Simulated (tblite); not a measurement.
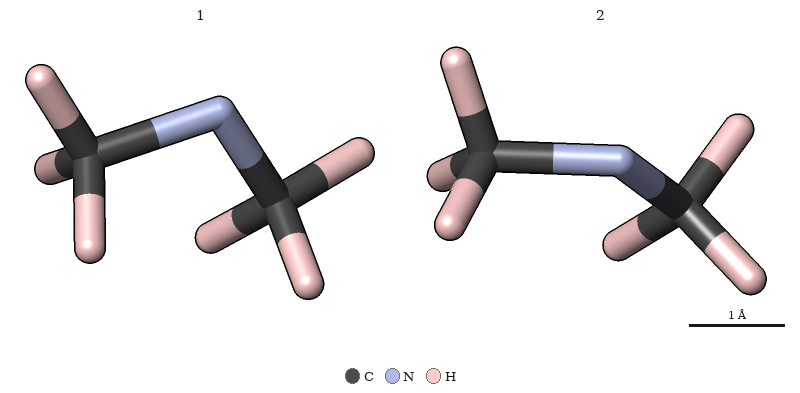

Two geometries of C₂H₆N (multiplicity 2), drawn at one scale. One is the start of a relaxation, the other its converged end. Style: stick. Shown at a tilt.

Theory: tblite 0.8.0, GFN2-xTB geometry optimisation, gas phase. 

> Which one is relaxed?

Structure 2 is the relaxed one. The N atom moves most after the best rigid fit: 0.57 Å. Largest moves by element: N 0.57 Å, H 0.54 Å, C 0.07 Å. Near-neighbour distances that change, for instance: C–N 1.469 → 1.403 Å, C–N 1.446 → 1.403 Å, C–H 1.117 → 1.099 Å. Among the angles between lasting bonds that change: C–N–C 106.0° → 118.0°, N–C–H 104.6° → 114.9°, H–C–H 112.1° → 105.5°. Groups turn about C–N by about 45°, C–N by about 45°. The energy falls by 27.1 kJ/mol in 48 geometry steps.

Cost: the GFN2-xTB geometry optimisation behind this (9 atoms in its input) took 0.12 s of wall time on one thread of Arm Neoverse V1, with a peak memory of 0.18 GiB. The host was shared with other jobs, which can slow a run.
